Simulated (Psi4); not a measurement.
## SiH4S2: molecular dynamics (part 1 of 2)

The run: molecular dynamics of SiH4S2, SMILES S[SiH2]S. Method and program: BLYP/3-21G, RKS, dispersion D3(BJ) (Psi4 1.11).

The geometry comes from this level: PBE0-D4/def2-TZVP.

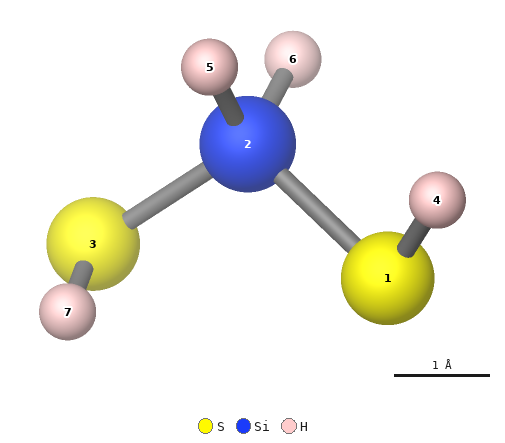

*The input geometry (ball-and-stick view, seen at a tilt; atoms are numbered from 1 in the order of the input).*

Bond lengths as drawn: H–S 1.34 Å, H–Si 1.48 Å and S–Si 2.13 to 2.14 Å.

## Input (run_ase.py)
```python
import numpy as np
from ase.calculators.psi4 import Psi4
from ase.io import read
from ase import units
from ase.md.velocitydistribution import MaxwellBoltzmannDistribution, Stationary
from ase.md.verlet import VelocityVerlet

atoms = read('h4s2si.xyz')
calc = Psi4(atoms=atoms, method='blyp-d3bj2b', basis='3-21G', memory='1600MB', num_threads=1, charge=0, multiplicity=1, label='psi4-calc')
atoms.calc = calc

MaxwellBoltzmannDistribution(atoms, temperature_K=600.0, rng=np.random.default_rng(587))
Stationary(atoms)
dyn = VelocityVerlet(atoms, 0.5 * units.fs)
def show():
    ep, ek = atoms.get_potential_energy(), atoms.get_kinetic_energy()
    print(f'step {dyn.nsteps:3d}  Epot {ep:14.6f}  Ekin {ek:9.6f}  Etot {ep + ek:14.6f} eV  T {atoms.get_temperature():7.1f} K')
dyn.attach(show)
dyn.run(15)
```

## File h4s2si.xyz
```
7
H4S2Si
S     -1.440900    -0.940100    -0.544900
Si     0.000300     0.422900     0.249000
S      1.560800    -0.688700     1.171400
H     -1.898600    -0.065600    -1.458200
H      0.481300     1.287400    -0.857000
H     -0.535500     1.264600     1.345400
H      1.893800    -1.348500     0.048400
```

Run as:
```bash
python run_ase.py
```

## The program's output
```
gradient() will perform analytic gradient computation.

   => Loading Basis Set <=

    Name: 3-21G
    Role: ORBITAL
    Keyword: BASIS

   => BLYP-D3(BJ): Empirical Dispersion <=

        s6 =       1.000000
        s8 =       2.699600
        a1 =       0.429800
        a2 =       4.235900

         ---------------------------------------------------------
                                   SCF
                              RKS Reference
                        1 Threads,   1525 MiB Core
         ---------------------------------------------------------

  ==> Geometry <==

    Molecular point group: c1
    Full point group: C1

    Geometry (in Angstrom), charge = 0, multiplicity = 1:

       Center              X                  Y                   Z               Mass
    ------------   -----------------  -----------------  -----------------  -----------------
         S           -1.504033918260    -0.500338450249    -0.846340406752    31.972071174400
         SI          -0.032918097219     0.832098926358    -0.006014900417    27.976926534650
         S            1.542784273651    -0.329603980494     0.911918544398    31.972071174400
         H           -2.039038643379     0.360259572844    -1.866383354398     1.007825032230
         H            0.408912354335     2.079592262887    -0.828284223746     1.007825032230
         H           -0.548023691627     1.569598329334     1.225968857997     1.007825032230
         H            1.862636947279    -0.779318118341    -0.444719180323     1.007825032230

  Running in c1 symmetry.

  Rotational constants: A =      0.39199  B =      0.07944  C =      0.06862 [cm^-1]
  Rotational constants: A =  11751.66101  B =   2381.44946  C =   2057.04144 [MHz]
  Nuclear repulsion =  191.492723315599136

  Charge       = 0
  Multiplicity = 1
  Electrons    = 50
  Nalpha       = 25
  Nbeta        = 25

  ==> Algorithm <==

  SCF Algorithm Type is DF.
  DIIS enabled.
  MOM disabled.
  Fractional occupation disabled.
  Guess Type is SAD.
  Energy threshold   = 1.00e-08
  Density threshold  = 1.00e-08
  Integral threshold = 1.00e-12

  ==> Primary Basis <==

  Basis Set: 3-21G
    Blend: 3-21G
    Number of shells: 29
    Number of basis functions: 47
    Number of Cartesian functions: 47
    Spherical Harmonics?: false
    Max angular momentum: 1

  ==> DFT Potential <==

   => LibXC <=

    Version 7.1.2

   => Composite Functional: BLYP-D3BJ2B <=

    BLYP GGA Exchange-Correlation Functional

    Deriv               =              1
    GGA                 =           TRUE
    Meta                =          FALSE

    Exchange Hybrid     =          FALSE
    MP2 Hybrid          =          FALSE

   => Exchange Functionals <=

    1.0000     XC_GGA_X_B88

   => Correlation Functionals <=

    1.0000     XC_GGA_C_LYP

   => LibXC Density Thresholds  <==

    XC_GGA_C_LYP:  1.00E-14
    XC_GGA_X_B88:  1.00E-15

   => Molecular Quadrature <=

    Radial Scheme          =       TREUTLER
    Pruning Scheme         =           NONE
    Nuclear Scheme         =       TREUTLER

    Blocking Scheme        =         OCTREE
    BS radius alpha        =              1
    Pruning alpha          =              1
    Radial Points          =             75
    Spherical Points       =            302
    Total Points           =         150435
    Total Blocks           =           1185
    Max Points             =            256
    Max Functions          =             43
    Weights Tolerance      =       1.00E-15

   => Loading Basis Set <=

    Name: (3-21G AUX)
    Role: JKFIT
    Keyword: DF_BASIS_SCF

  ==> Integral Setup <==

  DFHelper Memory: AOs need 0.012 GiB; user supplied 0.972 GiB.
  SCF_SUBTYPE=INCORE selected. In-core MEM_DF algorithm will be used.
  Using in-core AOs.

  ==> MemDFJK: Density-Fitted J/K Matrices <==

    J tasked:                   Yes
    K tasked:                    No
    wK tasked:                   No
    Memory [MiB]:               995
    Algorithm:                 Core
    Schwarz Cutoff:           1E-12
    Mask sparsity (%):       4.7080
    Fitting Condition:        1E-10

   => Auxiliary Basis Set <=

  Basis Set: (3-21G AUX)
    Blend: DEF2-UNIVERSAL-JKFIT
    Number of shells: 138
    Number of basis functions: 545
    Number of Cartesian functions: 545
    Spherical Harmonics?: false
    Max angular momentum: 4

  Cached 100.0% of DFT collocation blocks in 0.146 [GiB].

  Minimum eigenvalue in the overlap matrix is 1.5027137928E-02.
  Reciprocal condition number of the overlap matrix is 4.1105204209E-03.
    Using symmetric orthogonalization.

  ==> Pre-Iterations <==

  SCF Guess: Superposition of Atomic Densities via on-the-fly atomic UHF (no occupation information).

   -------------------------
    Irrep   Nso     Nmo
   -------------------------
     A         47      47
   -------------------------
    Total      47      47
   -------------------------

  ==> Iterations <==

                           Total Energy        Delta E     RMS |[F,P]|

   @DF-RKS iter SAD: -1082.53846474405850   -1.08254e+03   0.00000e+00
   @DF-RKS iter   1: -1082.64229275585149   -1.03828e-01   9.22285e-03 DIIS/ADIIS
   @DF-RKS iter   2: -1082.48936385729075    1.52929e-01   1.32364e-02 DIIS/ADIIS
   @DF-RKS iter   3: -1082.76165318552512   -2.72289e-01   1.64743e-03 DIIS/ADIIS
   @DF-RKS iter   4: -1082.76675023280382   -5.09705e-03   5.56492e-04 DIIS/ADIIS
   @DF-RKS iter   5: -1082.76726530028463   -5.15067e-04   1.54304e-04 DIIS/ADIIS
   @DF-RKS iter   6: -1082.76730036601975   -3.50657e-05   7.16604e-05 DIIS
   @DF-RKS iter   7: -1082.76730966204491   -9.29603e-06   5.93174e-06 DIIS
   @DF-RKS iter   8: -1082.76730974004954   -7.80046e-08   1.11807e-06 DIIS
   @DF-RKS iter   9: -1082.76730974273732   -2.68778e-09   1.95512e-07 DIIS
   @DF-RKS iter  10: -1082.76730974282304   -8.57199e-11   4.65748e-08 DIIS
   @DF-RKS iter  11: -1082.76730974282714   -4.09273e-12   2.00095e-09 DIIS
  Energy and wave function converged.

  ==> Post-Iterations <==

   Electrons on quadrature grid:
      Ntotal   =   49.9999795193 ; deviation = -2.048e-05

    Orbital Energies [Eh]
    ---------------------

    Doubly Occupied:

       1A    -87.511313     2A    -87.511164     3A    -65.060355
       4A     -7.633716     5A     -7.632996     6A     -5.673646
       7A     -5.671941     8A     -5.669348     9A     -5.668948
      10A     -5.660183    11A     -5.659493    12A     -5.078062
      13A     -3.499566    14A     -3.497292    15A     -3.494975
      16A     -0.700961    17A     -0.672624    18A     -0.483838
      19A     -0.394386    20A     -0.378733    21A     -0.316347
      22A     -0.307531    23A     -0.302322    24A     -0.237328
      25A     -0.229367

    Virtual:

      26A     -0.048092    27A     -0.033157    28A     -0.028526
      29A     -0.014679    30A      0.054331    31A      0.089446
      32A      0.262871    33A      0.271040    34A      0.285862
      35A      0.332122    36A      0.440034    37A      0.450054
      38A      0.460702    39A      0.480096    40A      0.523450
      41A      0.553902    42A      0.640326    43A      0.652268
      44A      0.859145    45A      0.889015    46A      1.017801
      47A      1.041053

    Final Occupation by Irrep:
              A
    DOCC [    25 ]
    NA   [    25 ]
    NB   [    25 ]

  @DF-RKS Final Energy: -1082.76730974282714

   => Energetics <=

    Nuclear Repulsion Energy =            191.4927233155991360
    One-Electron Energy =               -1878.2320335899614747
    Two-Electron Energy =                 677.5018885794999051
    DFT Exchange-Correlation Energy =     -73.5149785492365879
    Empirical Dispersion Energy =          -0.0149094987280137
    VV10 Nonlocal Energy =                  0.0000000000000000
    Total Energy =                      -1082.7673097428271376

Computation Completed

Properties will be evaluated at   0.000000,   0.000000,   0.000000 [a0]

Properties computed using the SCF density matrix

 Multipole Moments:

 ------------------------------------------------------------------------------------
     Multipole            Electronic (a.u.)      Nuclear  (a.u.)        Total (a.u.)
 ------------------------------------------------------------------------------------

 L = 1.  Multiply by 2.5417464519 to convert [e a0] to [Debye]
 Dipole X            :          0.2542464           -0.2954789           -0.0412325
 Dipole Y            :         -2.4906200            3.0243897            0.5337697
 Dipole Z            :          0.9895004           -1.7921715           -0.8026711
 Magnitude           :                                                    0.9648270

 ------------------------------------------------------------------------------------

	total time  =          2 seconds =       0.03 minutes

         ------------------------------------------------------------
                                   SCF GRAD
         ------------------------------------------------------------

  ==> Geometry <==

    Molecular point group: c1
    Full point group: C1

    Geometry (in Angstrom), charge = 0, multiplicity = 1:

       Center              X                  Y                   Z               Mass
    ------------   -----------------  -----------------  -----------------  -----------------
         S           -1.504033918260    -0.500338450249    -0.846340406752    31.972071174400
         SI          -0.032918097219     0.832098926358    -0.006014900417    27.976926534650
         S            1.542784273651    -0.329603980494     0.911918544398    31.972071174400
         H           -2.039038643379     0.360259572844    -1.866383354398     1.007825032230
         H            0.408912354335     2.079592262887    -0.828284223746     1.007825032230
         H           -0.548023691627     1.569598329334     1.225968857997     1.007825032230
         H            1.862636947279    -0.779318118341    -0.444719180323     1.007825032230

  Nuclear repulsion =  191.492723315599136

  ==> Basis Set <==

  Basis Set: 3-21G
    Blend: 3-21G
    Number of shells: 29
    Number of basis functions: 47
    Number of Cartesian functions: 47
    Spherical Harmonics?: false
    Max angular momentum: 1

  ==> DFJKGrad: Density-Fitted SCF Gradients <==

    Gradient:                    1
    J tasked:                  Yes
    K tasked:                   No
    wK tasked:                  No
    Integrals threads:           1
    Memory [MiB]:             1144
    Schwarz Cutoff:          1E-12
    Fitting Condition:       1E-10

   => Auxiliary Basis Set <=

  Basis Set: (3-21G AUX)
    Blend: DEF2-UNIVERSAL-JKFIT
    Number of shells: 138
    Number of basis functions: 545
    Number of Cartesian functions: 545
    Spherical Harmonics?: false
    Max angular momentum: 4

  ==> DFT Potential <==

   => LibXC <=

    Version 7.1.2

   => Composite Functional: BLYP-D3BJ2B <=

    BLYP GGA Exchange-Correlation Functional

    Deriv               =              1
    GGA                 =           TRUE
    Meta                =          FALSE

    Exchange Hybrid     =          FALSE
    MP2 Hybrid          =          FALSE

   => Exchange Functionals <=

    1.0000     XC_GGA_X_B88

   => Correlation Functionals <=

    1.0000     XC_GGA_C_LYP

   => LibXC Density Thresholds  <==

    XC_GGA_C_LYP:  1.00E-14
    XC_GGA_X_B88:  1.00E-15

   => Molecular Quadrature <=

    Radial Scheme          =       TREUTLER
    Pruning Scheme         =           NONE
    Nuclear Scheme         =       TREUTLER

    Blocking Scheme        =         OCTREE
    BS radius alpha        =              1
    Pruning alpha          =              1
    Radial Points          =             75
    Spherical Points       =            302
    Total Points           =         150435
    Total Blocks           =           1185
    Max Points             =            256
    Max Functions          =             43
    Weights Tolerance      =       1.00E-15

  -Total Gradient:
     Atom            X                  Y                   Z
    ------   -----------------  -----------------  -----------------
       1        0.023980319842     0.006164716210     0.027148660010
       2        0.004796034811    -0.061942063792    -0.022313578633
       3       -0.021714842542     0.019790929807     0.025187858632
       4       -0.006691876134     0.009717096481    -0.012178438102
       5        0.002211323561     0.018695962700     0.002627797753
       6        0.002973646241     0.006089275532     0.004181383238
       7       -0.005582319549     0.001424016910    -0.024513450388

	total time  =          1 seconds =       0.02 minutes
```

Run time: the Psi4 run behind this (7 atoms in its input) took 54 s on one thread of Intel Xeon Platinum 8488C (Sapphire Rapids). The host was shared with other jobs, which can slow a run.
